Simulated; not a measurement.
Run report: AlNH$_{3}$BrO, geometry relaxation (part 1 of 2)

System: AlNH$_{3}$BrO.
Method: RKS BLYP/def2-SVP.

The input holds or restrains some coordinates. It belongs to a series of runs on one base structure; here: pulled along the bonds that form and break, towards end B. Figures and captions count atoms from 1; the log counts them from 0 in places.

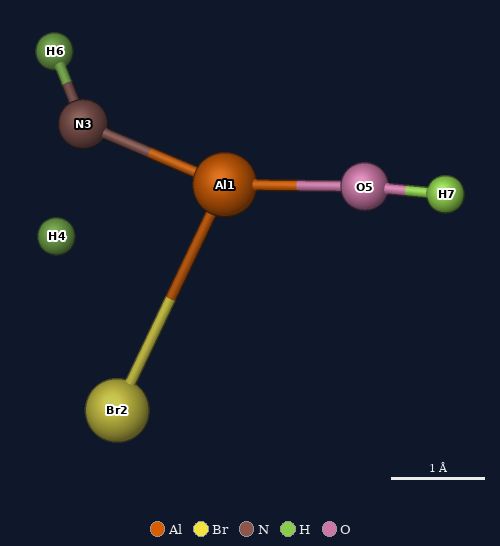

Fig. 1: The structure as given in the input (ball-and-stick view, seen at a tilt; atoms are numbered from 1 in the order of the input). Sticks mark near contacts. Bond lengths as drawn: Al–Br 2.81 Å, Al–N 1.75 Å, Al–O 1.63 Å, H–N 1.01 Å and H–O 0.95 Å.

### Input
```yaml
crystal:
  periodic: [false, false, false]
  atoms:
    - { symbol: Al, position_ang: [0.1182, 0.4426, -0.0589] }
    - { symbol: Br, position_ang: [1.3209, -1.9815, 0.7101] }
    - { symbol: "N", position_ang: [-1.3513, -0.4337, 0.2896] }
    - { symbol: H, position_ang: [-0.6043, -1.5272, 0.439] }
    - { symbol: O, position_ang: [1.0763, 1.688, -0.5014] }
    - { symbol: H, position_ang: [-2.2487, -0.5644, -0.1462] }
    - { symbol: H, position_ang: [1.689, 2.3761, -0.7323] }
basis:
  gaussian: { orbitals: def2-SVP }
hamiltonian:
  xc: blyp
relax:
  f_tol: 0.15
  max_steps: 25
  restrain:
    - { distance: [3, 1], at: 1.51, k: 30.0 }
    - { distance: [0, 1], at: 3.71, k: 30.0 }
    - { distance: [3, 2], at: 2.32, k: 30.0 }
output:
  orbitals: {}
```

Run on 2 threads of Intel Xeon @ 2.50GHz (Skylake/Cascade Lake), 16 GiB of memory available, shared host.

Run as:
```bash
dft run input.yaml --threads 2 --pin off --max-ram 3072MiB --backend cpu --events-out ev --progress --plain --runs-dir out
```

### Output
```
The last accepted step is kept in [file] (removed where the run ends without a failure and the disk answers)
Engine: dft, x86_64-unknown-linux-gnu
Functional definition: BLYP
  parameter beta = 0.0042
  parameter a = 0.04918
  parameter b = 0.132
  parameter c = 0.2533
  parameter d = 0.349
  exchange = b88_x(beta = beta)
  correlation = lyp_c(a = a, b = b, c = c, d = d)
1027 factors; their error is unknown
mean field evaluation 1: about -80199.7789 eV, gradient 9.5e1 eV
mean field evaluation 2: about -80102.1070 eV, gradient 1.9e2 eV
mean field evaluation 4: about -80215.4360 eV, gradient 2.7e1 eV
mean field evaluation 8: about -80217.4714 eV, gradient 3.1e-1 eV
mean field evaluation 16: about -80217.3859 eV, gradient 2.3e-4 eV
mean field -80217.38586004 eV, -2947.9345570595 hartree, gradient 7.5e-5 eV, S^2 0.000000; 0 other end points of the search recorded, 0 dependent functions left out
the calculation of the forces begins
reference -80217.38619072 eV, -2947.9345692118 hartree; 33, 33 occupied and 60, 60 virtual orbitals, 1027 factors
relax step   1: F+E_penalty+E_count = -80217.38586004 eV  Δ(F+E_penalty+E_count) = +0.000e0 eV  max|allowed force component| = 2.591e0 eV/Å  E_restraint = 30.23650622 eV  max|allowed force component, restraints' pulls added| = 2.841e1 eV/Å  Δτ_max = 0.0000 Å  (29 SCF iters, accepted)
  distance H 3 - Br 1 = 1.9966 Å
  distance Al 0 - Br 1 = 2.8132 Å
  distance H 3 - N 2 = 1.3327 Å
these checks for a lower state are left out or cut short: starts, cluster_reference, orbital_swaps, neighbouring_geometries, increment
1027 factors; their error is unknown
mean field -80216.19743588 eV, -2947.8908832772 hartree, gradient 1.6e-5 eV, S^2 0.000000; 0 other end points of the search recorded, 0 dependent functions left out
[... from here on the field's lines of each further geometry are left out, up to the last ...]
relax step   2: F+E_penalty+E_count = -80216.19743588 eV  Δ(F+E_penalty+E_count) = +1.188e0 eV  max|allowed force component| = 3.000e0 eV/Å  E_restraint = 14.77450939 eV  max|allowed force component, restraints' pulls added| = 2.096e1 eV/Å  Δτ_max = 0.1961 Å  (38 SCF iters, accepted)
relax step   3: F+E_penalty+E_count = -80215.73124909 eV  Δ(F+E_penalty+E_count) = +4.662e-1 eV  max|allowed force component| = 2.573e0 eV/Å  E_restraint = 5.20368745 eV  max|allowed force component, restraints' pulls added| = 1.232e1 eV/Å  Δτ_max = 0.1949 Å  (36 SCF iters, accepted)
relax step   4: F+E_penalty+E_count = -80215.77387711 eV  Δ(F+E_penalty+E_count) = -4.263e-2 eV  max|allowed force component| = 1.212e0 eV/Å  E_restraint = 0.39282249 eV  max|allowed force component, restraints' pulls added| = 3.237e0 eV/Å  Δτ_max = 0.1964 Å  (36 SCF iters, accepted)
relax step   5: F+E_penalty+E_count = -80215.81191875 eV  Δ(F+E_penalty+E_count) = -3.804e-2 eV  max|allowed force component| = 6.903e-1 eV/Å  E_restraint = 0.00311902 eV  max|allowed force component, restraints' pulls added| = 7.158e-1 eV/Å  Δτ_max = 0.1964 Å  (37 SCF iters, accepted)
relax step   6: F+E_penalty+E_count = -80215.81354742 eV  Δ(F+E_penalty+E_count) = -1.629e-3 eV  max|allowed force component| = 1.100e0 eV/Å  E_restraint = 0.00417992 eV  max|allowed force component, restraints' pulls added| = 1.053e0 eV/Å  Δτ_max = 0.1950 Å  (31 SCF iters, accepted)
relax step   7: F+E_penalty+E_count = -80215.86980210 eV  Δ(F+E_penalty+E_count) = -5.625e-2 eV  max|allowed force component| = 6.589e-1 eV/Å  E_restraint = 0.00585426 eV  max|allowed force component, restraints' pulls added| = 6.589e-1 eV/Å  Δτ_max = 0.2000 Å  (36 SCF iters, accepted)
relax step   8: F+E_penalty+E_count = -80215.88999749 eV  Δ(F+E_penalty+E_count) = -2.020e-2 eV  max|allowed force component| = 3.925e-1 eV/Å  E_restraint = 0.00547797 eV  max|allowed force component, restraints' pulls added| = 3.925e-1 eV/Å  Δτ_max = 0.1664 Å  (37 SCF iters, accepted)
relax step   9: F+E_penalty+E_count = -80215.91576331 eV  Δ(F+E_penalty+E_count) = -2.577e-2 eV  max|allowed force component| = 4.066e-1 eV/Å  E_restraint = 0.00615582 eV  max|allowed force component, restraints' pulls added| = 3.263e-1 eV/Å  Δτ_max = 0.1002 Å  (30 SCF iters, accepted)
relax step  10: F+E_penalty+E_count = -80215.92718319 eV  Δ(F+E_penalty+E_count) = -1.142e-2 eV  max|allowed force component| = 3.728e-1 eV/Å  E_restraint = 0.00633452 eV  max|allowed force component, restraints' pulls added| = 1.871e-1 eV/Å  Δτ_max = 0.1080 Å  (31 SCF iters, accepted)
relax step  11: F+E_penalty+E_count = -80215.90130699 eV  Δ(F+E_penalty+E_count) = +2.588e-2 eV  max|allowed force component| = 1.327e0 eV/Å  E_restraint = 0.00492136 eV  max|allowed force component, restraints' pulls added| = 1.327e0 eV/Å  Δτ_max = 0.1920 Å  (36 SCF iters, rejected (line search))
relax step  12: F+E_penalty+E_count = -80215.93440038 eV  Δ(F+E_penalty+E_count) = -7.217e-3 eV  max|allowed force component| = 3.852e-1 eV/Å  E_restraint = 0.00545986 eV  max|allowed force component, restraints' pulls added| = 8.527e-2 eV/Å  Δτ_max = 0.0959 Å  (30 SCF iters, accepted)
relax step  13: F+E_penalty+E_count = -80215.93491646 eV  Δ(F+E_penalty+E_count) = -5.161e-4 eV  max|allowed force component| = 4.169e-1 eV/Å  E_restraint = 0.00502676 eV  max|allowed force component, restraints' pulls added| = 4.169e-1 eV/Å  Δτ_max = 0.0973 Å  (31 SCF iters, accepted)
relax step  14: F+E_penalty+E_count = -80215.94478129 eV  Δ(F+E_penalty+E_count) = -9.865e-3 eV  max|allowed force component| = 3.893e-1 eV/Å  E_restraint = 0.00469656 eV  max|allowed force component, restraints' pulls added| = 2.832e-1 eV/Å  Δτ_max = 0.1500 Å  (37 SCF iters, accepted)
relax step  15: F+E_penalty+E_count = -80215.95099027 eV  Δ(F+E_penalty+E_count) = -6.209e-3 eV  max|allowed force component| = 3.678e-1 eV/Å  E_restraint = 0.00421222 eV  max|allowed force component, restraints' pulls added| = 2.009e-1 eV/Å  Δτ_max = 0.1999 Å  (37 SCF iters, accepted)
relax step  16: F+E_penalty+E_count = -80215.95414452 eV  Δ(F+E_penalty+E_count) = -3.154e-3 eV  max|allowed force component| = 3.215e-1 eV/Å  E_restraint = 0.00710094 eV  max|allowed force component, restraints' pulls added| = 2.044e-1 eV/Å  Δτ_max = 0.0448 Å  (31 SCF iters, accepted)
the calculation of the forces begins
reference -80215.95568166 eV, -2947.8819989732 hartree; 33, 33 occupied and 60, 60 virtual orbitals, 1027 factors
relax step  17: F+E_penalty+E_count = -80215.95533457 eV  Δ(F+E_penalty+E_count) = -1.190e-3 eV  max|allowed force component| = 3.730e-1 eV/Å  E_restraint = 0.00536912 eV  max|allowed force component, restraints' pulls added| = 8.089e-2 eV/Å  Δτ_max = 0.0453 Å  (30 SCF iters, accepted)
  distance H 3 - Br 1 = 1.4952 Å
  distance Al 0 - Br 1 = 3.7095 Å
  distance H 3 - N 2 = 2.3082 Å
```

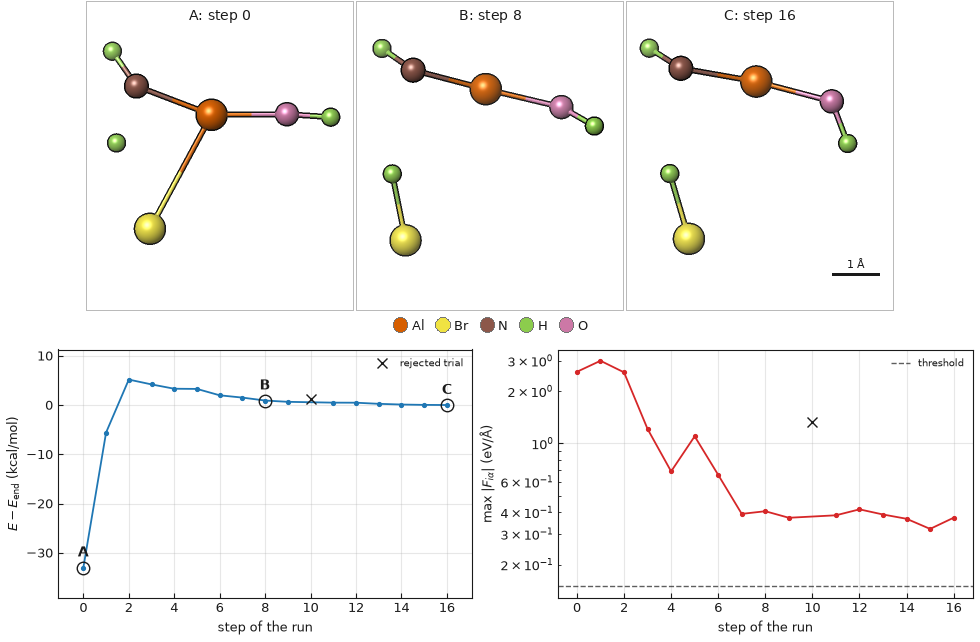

Fig. 2: Frames of the restrained relaxation (ball-and-stick view, seen on its broad side) above the curves, on which the letters mark them (the first geometry is step 0 here and step 1 in the log).

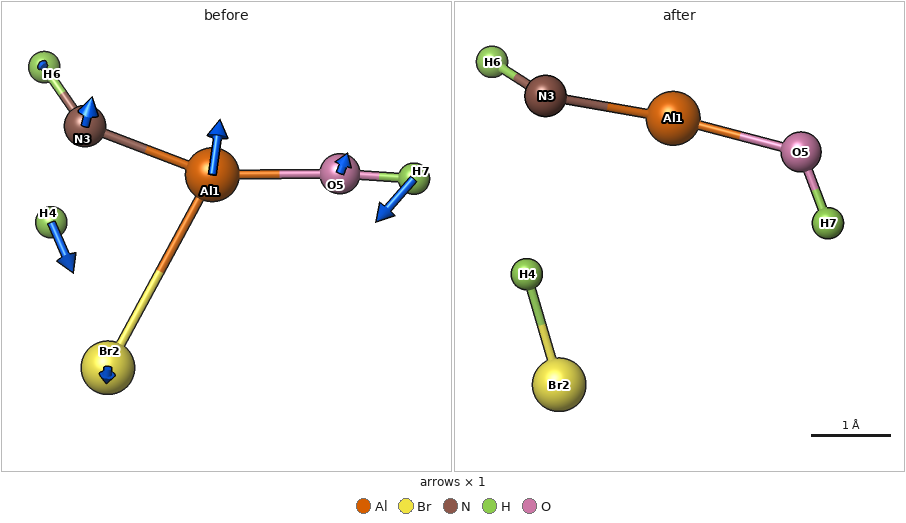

Fig. 3: Before (left) and after (right) the restrained relaxation, at one scale (ball-and-stick view, seen on its broad side). The blue arrows give the displacements, at true length. After 16 geometry steps the energy has risen by 33.0 kcal/mol. Largest force component: 2.6 eV/Å at the start, 0.37 eV/Å at the end. The line search rejected the trial step at point 10 (counted from 0) and went back. The atom that moves furthest after the best rigid fit is H7 (0.76 Å). By element the largest moves are H 0.76 Å, Al 0.75 Å, N 0.42 Å, O 0.30 Å, Br 0.25 Å. Among the contacts that change: Al1–Br2 2.813 → 3.710 Å, Br2–H4 1.997 → 1.495 Å, Al1–O5 1.632 → 1.701 Å, Al1–N3 1.746 → 1.705 Å. New bonds form: Br2–H4 (2.00 → 1.50 Å). Among the angles that change: Al1–O5–H7 175.7° → 125.3°, Al1–N3–H6 136.8° → 124.3°. (Atoms are counted from 1 in the order of the input.)

```
1027 factors; their error is unknown
mean field -80215.95533457 eV, -2947.8819862181 hartree, gradient 2.3e-5 eV, S^2 0.000000; 1 other end points of the search recorded, 0 dependent functions left out
the calculation of the forces begins
reference -80215.95568166 eV, -2947.8819989732 hartree; 33, 33 occupied and 60, 60 virtual orbitals, 1027 factors
Total energy: -80215.95568166 eV, -2947.8819989732 hartree
Atom 0 at    -0.385569     0.849620    -0.430526 Å, force     0.042819    -0.074381     0.020767 eV/Å
Atom 1 at     1.465147    -2.160282     0.699073 Å, force    -0.373030     0.184699    -0.006491 eV/Å
Atom 2 at    -1.611855    -0.080906     0.301760 Å, force     0.178237    -0.247308     0.001620 eV/Å
Atom 3 at     0.076520    -1.605889     0.691075 Å, force     0.100979     0.060923    -0.063320 eV/Å
Atom 4 at     0.933116     1.911495    -0.594284 Å, force     0.021369     0.023596     0.018833 eV/Å
Atom 5 at    -2.343961    -0.589713    -0.218280 Å, force     0.063985     0.050194     0.050551 eV/Å
Atom 6 at     1.866700     1.675574    -0.448918 Å, force    -0.034359     0.002277    -0.021960 eV/Å
Dipole moment:     0.180893     0.283325    -0.385985 e Å
```

### Trajectory as extended XYZ (Å, eV, eV/Å), 17 frames, from step=1 to step=17
```
7
Properties=species:S:1:pos:R:3:forces:R:3 step=1 energy=-80217.38586
Al    0.1182    0.4426   -0.0589    0.3528  -2.1784   0.6268
Br    1.3209   -1.9815    0.7101   -0.0458   1.1202  -0.3398
N    -1.3513   -0.4337    0.2896    2.4010  -2.2581   0.5158
H    -0.6043   -1.5272    0.4390   -2.2686   2.5913  -0.2948
O     1.0763    1.6880   -0.5014   -0.0479   0.4087  -0.1128
H    -2.2487   -0.5644   -0.1462   -0.7519  -0.0478  -0.3044
H     1.6890    2.3761   -0.7323    0.3603   0.3641  -0.0908
7
Properties=species:S:1:pos:R:3:forces:R:3 step=2 energy=-80216.19744
Al    0.0378    0.5600   -0.0952   -1.4319  -2.6681   0.6418
Br    1.3081   -2.1125    0.7456   -0.8090   0.8880  -0.3446
N    -1.4053   -0.3353    0.2825    3.0001  -1.2028   0.8355
H    -0.4493   -1.6443    0.4664   -0.6011   1.6904  -0.0363
O     1.0746    1.7143   -0.5108    0.4362   0.6866  -0.1825
H    -2.2668   -0.5631   -0.1549   -1.3267  -0.0928  -0.7260
H     1.7011    2.3808   -0.7337    0.7323   0.6987  -0.1878
7
Properties=species:S:1:pos:R:3:forces:R:3 step=3 energy=-80215.73125
Al   -0.0431    0.6599   -0.1298   -2.5728  -2.4832   0.4180
Br    1.2949   -2.2155    0.7707   -1.1901   0.5692  -0.3107
N    -1.4619   -0.2319    0.2798    2.5654  -0.1494   0.8114
H    -0.2962   -1.7613    0.4957    0.6001   0.6994   0.1875
O     1.0799    1.7272   -0.5149    0.8857   0.7978  -0.1723
H    -2.2867   -0.5647   -0.1670   -1.0958  -0.1690  -0.7535
H     1.7132    2.3862   -0.7345    0.8076   0.7352  -0.1804
```

The BLYP/def2-SVP relaxation behind this (7 atoms in its input) took 34 s of wall time on 2 threads of Intel Xeon Platinum 8259CL (Skylake/Cascade Lake). The machine was shared, and the program was a development build.
